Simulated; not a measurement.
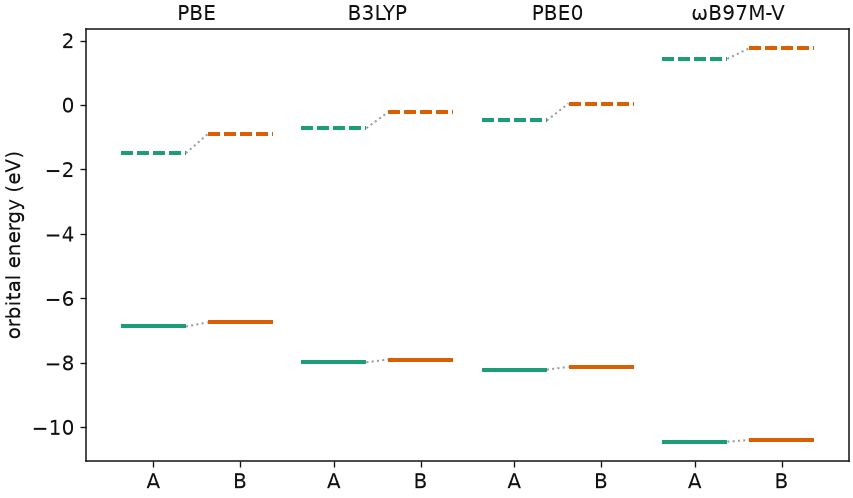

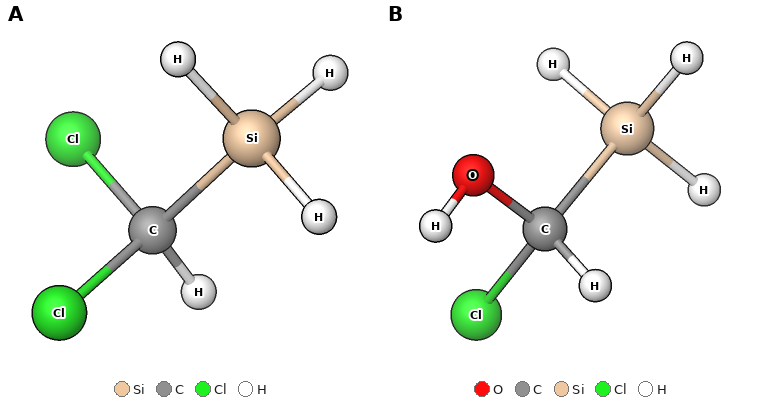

One change: A, CH₄Cl₂Si (SMILES [SiH3]C(Cl)Cl), becomes B, CH₅ClOSi (SMILES O[C@H]([SiH3])Cl). Cl on C is replaced by OH. HOMO (solid) and LUMO (dashed) computed in def2-TZVPP at PBE0-D4/def2-TZVP geometries, both minima by their frequencies, gas phase. Empty levels above zero depend strongly on the basis.

**What does the change do to HOMO and LUMO?**

PBE: the HOMO rises by 0.13 eV, the LUMO rises by 0.59 eV, and the separation goes from 5.38 to 5.84 eV. B3LYP: the HOMO rises by 0.08 eV, the LUMO rises by 0.50 eV, and the separation goes from 7.26 to 7.68 eV. PBE0: the HOMO rises by 0.09 eV, the LUMO rises by 0.53 eV, and the separation goes from 7.73 to 8.17 eV. ωB97M-V: the HOMO rises by 0.05 eV, the LUMO rises by 0.33 eV, and the separation goes from 11.88 to 12.15 eV.

**Do the functionals agree on the effect?**

They agree on the direction for both levels; the HOMO shift lies between 0.05 and 0.13 eV and the LUMO shift between 0.33 and 0.59 eV, while the separations themselves differ by up to 6.5 eV between functionals.
